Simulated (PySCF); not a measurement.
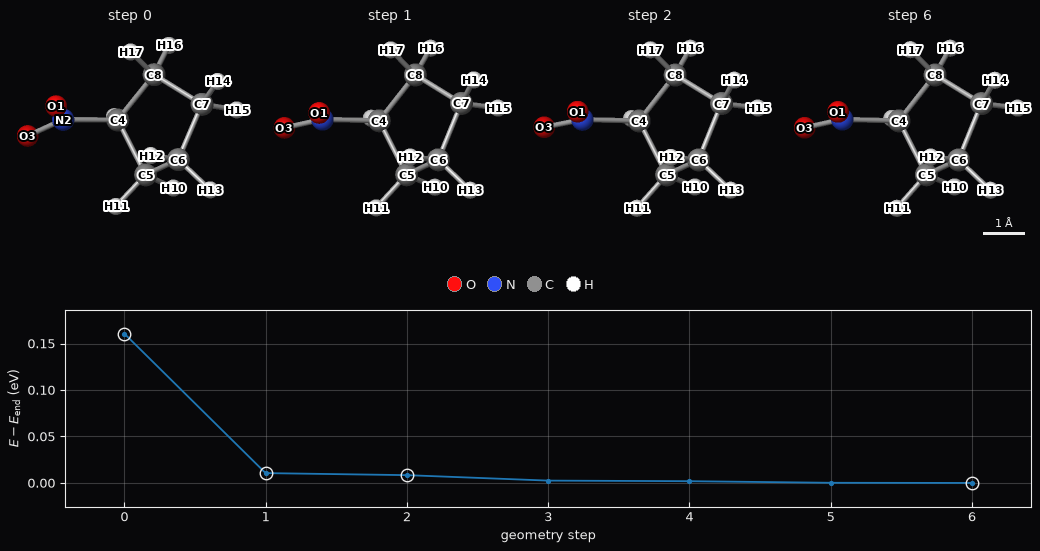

Frames of a relaxation of C₅H₉NO₂, marked on the history of the run. The picture is a ball-and-stick view, seen at a tilt.

The start comes from GFN2-xTB. Its atoms were then displaced at random by about 0.01 Å.

Theory: PBE0-D3(BJ)/def2-SVP geometry optimisation, gas phase (PySCF 2.14.0, density-fitted response routines). 

Describe the path.

After 6 geometry steps the energy has fallen by 0.161 eV. An O atom moves most after the best rigid fit: 0.21 Å. By element the largest moves are O 0.21 Å, H 0.12 Å, C 0.05 Å, N 0.03 Å. Near-neighbour distances that change, for instance: C–N 1.453 → 1.507 Å, C–C 1.566 → 1.537 Å, N–O 1.182 → 1.211 Å, C–H 1.073 → 1.100 Å. Among the angles between lasting bonds that change: N–C–H 108.8° → 103.6°, O–N–C 120.6° → 117.8°, C–C–H 112.7° → 114.8°. From step 0 to 1: O atoms move most (0.21 Å), energy −0.150 eV. From step 1 to 2: an O atom moves most (0.05 Å), energy −0.002 eV. From step 2 to 6: an O atom moves most (0.02 Å), energy −0.008 eV.

```json
{"step": "0", "E − E(0), eV": "0.0000"}
{"step": "1", "E − E(0), eV": "-0.1500"}
{"step": "2", "E − E(0), eV": "-0.1522"}
{"step": "3", "E − E(0), eV": "-0.1581"}
{"step": "4", "E − E(0), eV": "-0.1587"}
{"step": "5", "E − E(0), eV": "-0.1604"}
{"step": "6", "E − E(0), eV": "-0.1606"}
```

The PBE0-D3(BJ)/def2-SVP geometry optimisation behind this (17 atoms in its input) needed 70 s (wall time) on one thread of AMD EPYC 7B13, with a peak memory of 0.73 GiB. The host was shared with other jobs.
